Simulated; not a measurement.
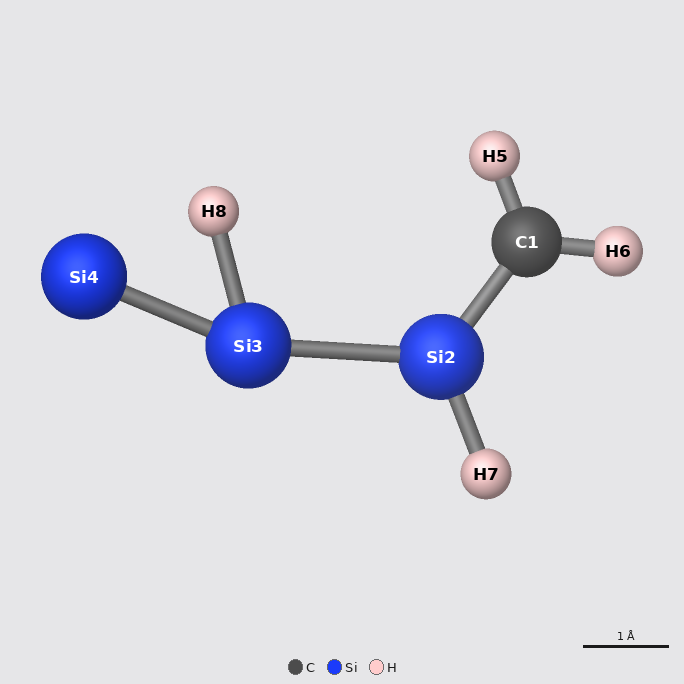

The view is orthographic, and the bar gives the scale. Computed geometry: PBE0-D4/def2-TZVP optimisation. No frequency run is at hand to confirm it as a minimum.

Reconstruct the coordinates (Å) as seen: x to the right, y up, z towards the viewer, origin at the mean of the atomic positions.

```xyz
8
CH4Si3
C    1.63   0.56  -0.24
Si   0.61  -0.80  -0.03
Si  -1.66  -0.67   0.24
Si  -3.60   0.15   0.44
H    1.25   1.57  -0.25
H    2.70   0.45  -0.36
H    1.15  -2.18  -0.01
H   -2.07   0.92   0.20
```

A run of the PBE0-D4/def2-TZVP calculation behind this (8 atoms in its input) took 78 s of wall time on 2 threads of Intel Xeon Platinum 8259CL. The host was shared, so the time is rough. The program was a development build.
